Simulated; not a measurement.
# Where Y sits on Rh(111)

Y atoms on one face of a Rh(111) slab of four planes, one for every four atoms of the outermost plane. The atoms were relaxed with PBE. Deeper planes are drawn paler.

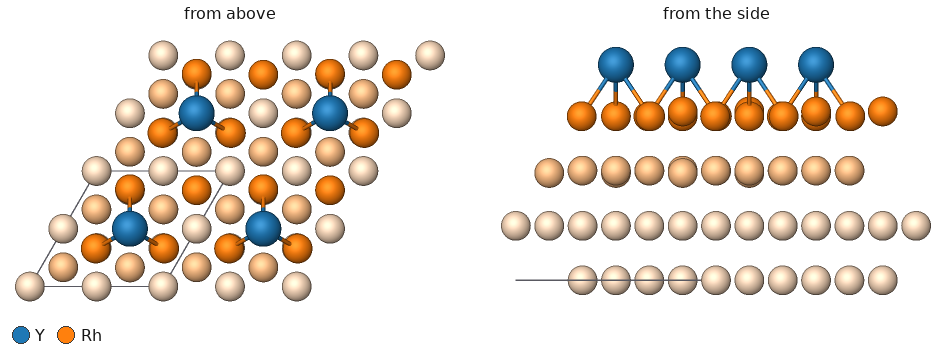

Each Y sits in a hollow between three atoms, 2.03 Å above the outermost plane of Rh, with Y–Rh distances of 2.62 Å. No atom of the second plane lies below it, which makes it the fcc hollow. Whether another site would be lower in energy isn't told by this run.

The run (relaxation of atoms and DOS, PBE, YRh16, 17 atoms, k-mesh 6×6×1, cutoff 420 eV) took 4.5 min on 4 threads of Arm Neoverse V1, shared host.
